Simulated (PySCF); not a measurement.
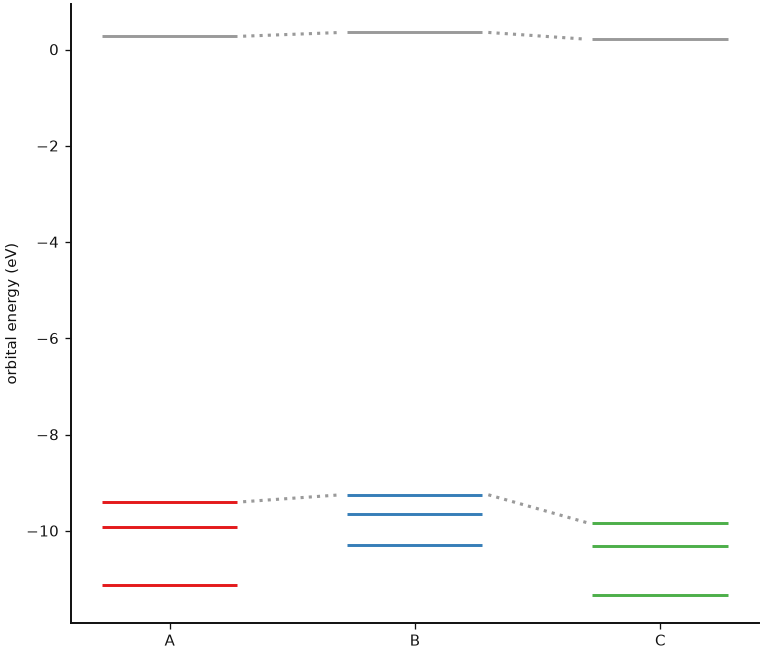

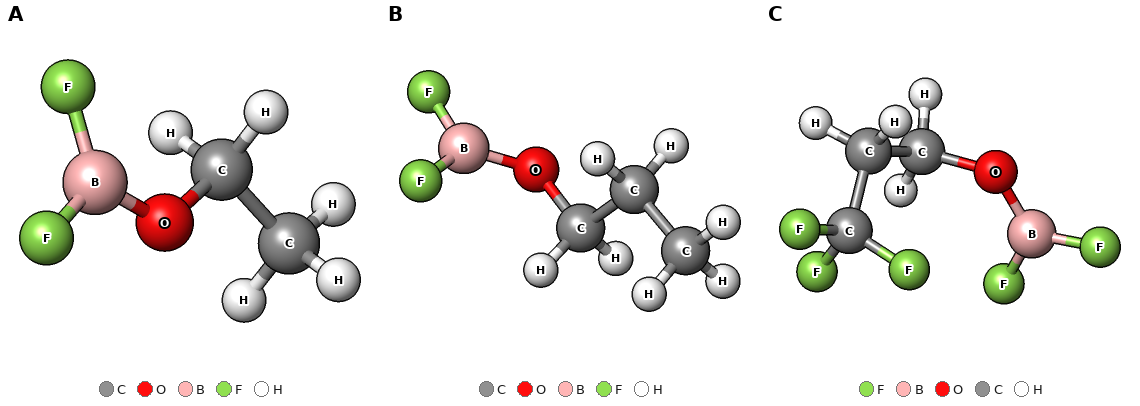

Related molecules: A is C₂H₅BF₂O, SMILES CCOB(F)F; B is C₃H₇BF₂O, SMILES CCCOB(F)F; C is C₃H₄BF₅O, SMILES FB(F)OCCC(F)(F)F. Frontier orbital energies, PBE0/def2-SVPD, PySCF 2.14.0, at a GFN2-xTB geometry (no frequency check); drawn are at most three filled levels and, in grey, the LUMO with any level within 0.03 eV of it; dotted lines join the HOMOs and the LUMOs.

Q: What does the change do to the frontier levels?

A: From A to B the HOMO rises by 0.14 eV and the LUMO rises by 0.08 eV, so the separation goes from 9.67 to 9.61 eV. From A to C the HOMO falls by 0.43 eV and the LUMO falls by 0.06 eV, so the separation goes from 9.67 to 10.04 eV.

Limits of at least one run: empty levels above zero depend strongly on the basis; one conformer of a flexible molecule; the tight-binding geometry is rougher than a DFT one and adds to the error.

Run times: 3 timed runs behind this (TDDFT PBE0/def2-SVPD; inputs of 11 to 14 atoms) took 19 to 72 s of wall time each, on one thread of Arm Neoverse V2. The hosts were shared with other jobs, which can slow a run.
